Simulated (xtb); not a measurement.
# CH7N2Si (SMILES C[Si](N)N): GFN1-xTB

What is the vertical doublet–quartet gap of CH7N2Si at GFN1-xTB? 

Program for the calculation: xtb 6.7.1.

16 further runs of the same task are left out: 16 set aside as unsound or not needed.

## 1. Starting point

The species is CH7N2Si (11 atoms), meant as a doublet with charge 0. SMILES: `C[Si](N)N`. The shape is that of a PBE0-D4/def2-TZVP optimisation. This is one conformer, not always the lowest.

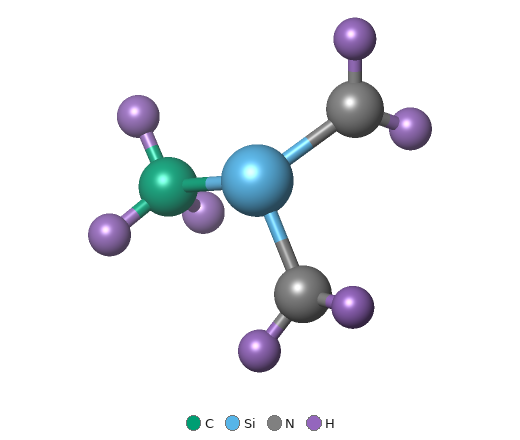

Viewed from a chosen angle; carbon teal, silicon blue, nitrogen grey, hydrogen purple.

## 2. Energy and forces at GFN1-xTB

Contents of .CHRG:

```
0
```

Contents of .UHF:

```
1
```

Contents of start.xyz:

```xyz
11

C     -0.71040000     1.37880000    -0.26750000
Si     0.62230000     0.11710000     0.14680000
N     -0.02610000    -0.84010000     1.42800000
N      1.02490000    -1.00940000    -1.08260000
H     -0.40120000     2.00060000    -1.10980000
H     -0.90870000     2.03870000     0.58100000
H     -1.64000000     0.86660000    -0.53770000
H      0.52810000    -1.59140000     1.80840000
H     -0.57630000    -0.39960000     2.14850000
H      0.44130000    -1.80100000    -1.30460000
H      1.71140000    -0.81710000    -1.78980000
```

The run is started by

```sh
xtb start.xyz --json --gfn 1 --grad | tee start.out
```

Log:

```text
* xtb version 6.7.1
[...]
          :  # basis functions                  36          :
[...]
          :  # electrons                        25          :
[...]
          :  Hamiltonian                  GFN1-xTB          :
[...]
          :  net charge                          0          :
          :  unpaired electrons                  1          :
[...]
   *** convergence criteria satisfied after 10 iterations ***
[...]
         ::                     SUMMARY                     ::
         :::::::::::::::::::::::::::::::::::::::::::::::::::::
         :: total energy             -14.142616542509 Eh    ::
         :: gradient norm              0.029936597843 Eh/a0 ::
         :: HOMO-LUMO gap              4.307912810593 eV    ::
         ::.................................................::
         :: SCC energy               -14.308476034547 Eh    ::
         :: -> electrostatic           0.037294986737 Eh    ::
         :: repulsion energy           0.169309634525 Eh    ::
         :: dispersion energy         -0.003450142486 Eh    ::
         :: halogen bond corr.         0.000000000000 Eh    ::
         :: add. restraining           0.000000000000 Eh    ::
         :: total charge              -0.000000000000 e     ::
         :::::::::::::::::::::::::::::::::::::::::::::::::::::
[...]
        13        1.0000           -0.2888323              -7.8595 (HOMO)
        14                         -0.1305194              -3.5516 (LUMO)
[...]
     #   Z sym  total        # sym  WBO       # sym  WBO       # sym  WBO
 ---------------------------------------------------------------------------
     1   6 C    3.950 --     2 Si   1.035     5 H    0.954     6 H    0.953
                             7 H    0.942
     2  14 Si   3.966 --     3 N    1.310     4 N    1.302     1 C    1.035
     3   7 N    3.213 --     2 Si   1.310     9 H    0.923     8 H    0.921
     4   7 N    3.195 --     2 Si   1.302    11 H    0.922    10 H    0.908
     5   1 H    1.016 --     1 C    0.954
     6   1 H    1.012 --     1 C    0.953
     7   1 H    1.003 --     1 C    0.942
     8   1 H    0.975 --     3 N    0.921
     9   1 H    0.971 --     3 N    0.923
    10   1 H    0.962 --     4 N    0.908
    11   1 H    0.981 --     4 N    0.922
 ---------------------------------------------------------------------------
[...]
          | TOTAL ENERGY              -14.142616542509 Eh   |
          | GRADIENT NORM               0.029936597843 Eh/α |
          | HOMO-LUMO GAP               4.307912810593 eV   |
           -------------------------------------------------
[...]
```

Standard error:

```text
normal termination of xtb
```

Wall time 0.034 s (1 thread of Intel Xeon Platinum 8375C at 2.90GHz (Ice Lake), shared host).

## 3. The quartet

Contents of struc.tmol:

```
$coord
     -1.342461438934      2.605554380634     -0.505501738337  c
      1.175976567355      0.221286929194      0.277411795095  si
     -0.049321851853     -1.587558917298      2.698528905966  n
      1.936780305129     -1.907489550197     -2.045817502520  n
     -0.758158121200      3.780586084926     -2.097218053110  h
     -1.717194129447      3.852584650275      1.097930878408  h
     -3.099150844386      1.637636659601     -1.016105737211  h
      0.997964366415     -3.007310154729      3.417380723773  h
     -1.089049165622     -0.755134559400      4.060076578758  h
      0.833936138797     -3.403396750451     -2.465336702187  h
      3.234077289685     -1.544095216432     -3.382231817855  h
$end
```

The run is started by

```sh
xtb -u 3 --gfn 1 --grad -P 1 -- struc.tmol | tee run.log
```

Log:

```text
* xtb version 6.7.1
[...]
          :  # basis functions                  36          :
[...]
          :  # electrons                        25          :
[...]
          :  Hamiltonian                  GFN1-xTB          :
[...]
          :  net charge                          0          :
          :  unpaired electrons                  3          :
[...]
   *** convergence criteria satisfied after 18 iterations ***
[...]
         ::                     SUMMARY                     ::
         :::::::::::::::::::::::::::::::::::::::::::::::::::::
         :: total energy             -13.865794874160 Eh    ::
         :: gradient norm              0.121496556529 Eh/a0 ::
         :: HOMO-LUMO gap              0.251681556022 eV    ::
         ::.................................................::
         :: SCC energy               -14.031654366194 Eh    ::
         :: -> electrostatic           0.017532897711 Eh    ::
         :: repulsion energy           0.169309634520 Eh    ::
         :: dispersion energy         -0.003450142486 Eh    ::
         :: halogen bond corr.         0.000000000000 Eh    ::
         :: add. restraining           0.000000000000 Eh    ::
         :: total charge               0.000000000001 e     ::
         :::::::::::::::::::::::::::::::::::::::::::::::::::::
[...]
        14        0.9924           -0.1365209              -3.7149 (HOMO)
        15        0.0076           -0.1272718              -3.4632 (LUMO)
[...]
     #   Z sym  total        # sym  WBO       # sym  WBO       # sym  WBO
 ---------------------------------------------------------------------------
     1   6 c    3.924 --     5 h    0.953     6 h    0.947     7 h    0.943
                             2 si   0.916
     2  14 si   3.875 --     4 n    1.144     3 n    1.100     1 c    0.916
                            11 h    0.179     9 h    0.148     8 h    0.111
                             5 h    0.100
     3   7 n    3.240 --     2 si   1.100     8 h    0.912     9 h    0.907
                             4 n    0.236
     4   7 n    3.302 --     2 si   1.144    10 h    0.904    11 h    0.898
                             3 n    0.236
     5   1 h    1.121 --     1 c    0.953     2 si   0.100
     6   1 h    1.056 --     1 c    0.947
     7   1 h    1.004 --     1 c    0.943
     8   1 h    1.101 --     3 n    0.912     2 si   0.111
[...]
          | TOTAL ENERGY              -13.865794874160 Eh   |
          | GRADIENT NORM               0.121496556529 Eh/α |
          | HOMO-LUMO GAP               0.251681556022 eV   |
           -------------------------------------------------
[...]
```

Standard error:

```text
normal termination of xtb
```

It took 0.033 s on 1 thread of Intel Xeon Platinum 8375C at 2.90GHz (Ice Lake), shared host.

## 4. Results

Level: GFN1-xTB.

```
                                        quantity         value
                           doublet: total energy  -14.14262 Eh
                          doublet: dipole moment        0.83 D
            doublet: HOMO energy (partly filled)      -7.86 eV
                            doublet: LUMO energy      -3.55 eV
                      doublet: dispersion energy  -9.06 kJ/mol
               doublet: largest force on an atom    1.241 eV/Å
                           quartet: total energy  -13.86579 Eh
                          quartet: dipole moment        3.29 D
            quartet: HOMO energy (partly filled)      -3.71 eV
                            quartet: LUMO energy      -3.46 eV
                      quartet: dispersion energy  -9.06 kJ/mol
               quartet: largest force on an atom    4.826 eV/Å
vertical energy of the quartet above the doublet      7.533 eV
```

What this shows: The method runs without spin polarisation, so open shells lack the exchange term that lowers high spin: such gaps come out too high and can have the wrong sign. The largest force (doublet) is 1.24 eV/Å: the shape isn't a stationary point for this species at this level. At this shape the quartet lies 7.53 eV (727 kJ/mol) above the doublet.
